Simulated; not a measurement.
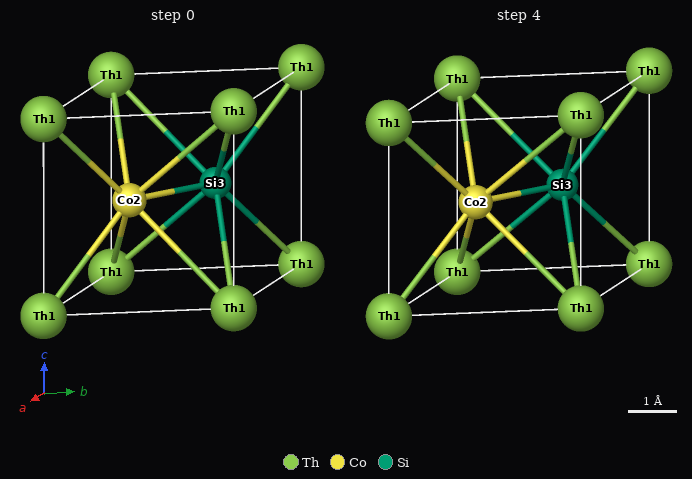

The structure of a crystal of ThCoSi (built on the BaPtSb type) (coarse preliminary run) before (left) and after (right) a relaxation, at one scale.

Style: ball-and-stick. Shown: the cell of the calculation, slightly off an axis.

Case: volume 20.342 Å^3/atom.

The calculation used DFT PBEsol, scalar-relativistic, plane waves, PAW. Settings: plane-wave cutoff 420 eV; k-point mesh 6 × 6 × 4; occupations gaussian; smearing width 0.05 eV; collinear spin; cell relaxed at fixed volume; force threshold 0.04 eV/Å; at most 40 steps.

Summarise the run.

Answer. After 3 accepted moves (4 points after the start) the energy has fallen by 2.9 meV per atom. All forces vanish by symmetry, so only the cell relaxes. The pressure goes from −9.56 to −9.58 GPa. The SCF was repeated once at an unchanged geometry on a basis and grid sized afresh for the cell, which shifted the energy by less than 0.05 meV per atom at most. The atoms keep their places relative to the cell (all moves are under 0.005 Å). The drawn cell changes at constant volume: a = b 4.060 → 4.097 Å (+0.9 %), c 4.275 → 4.198 Å (−1.8 %). Among the contacts that change: Co2–Si3 2.344 → 2.366 Å, Th1–Si3 3.172 → 3.162 Å, Th1–Co2 3.172 → 3.162 Å. The space group stays P-6m2 (No. 187). The run took of the order of 60 core-seconds on a shared host.
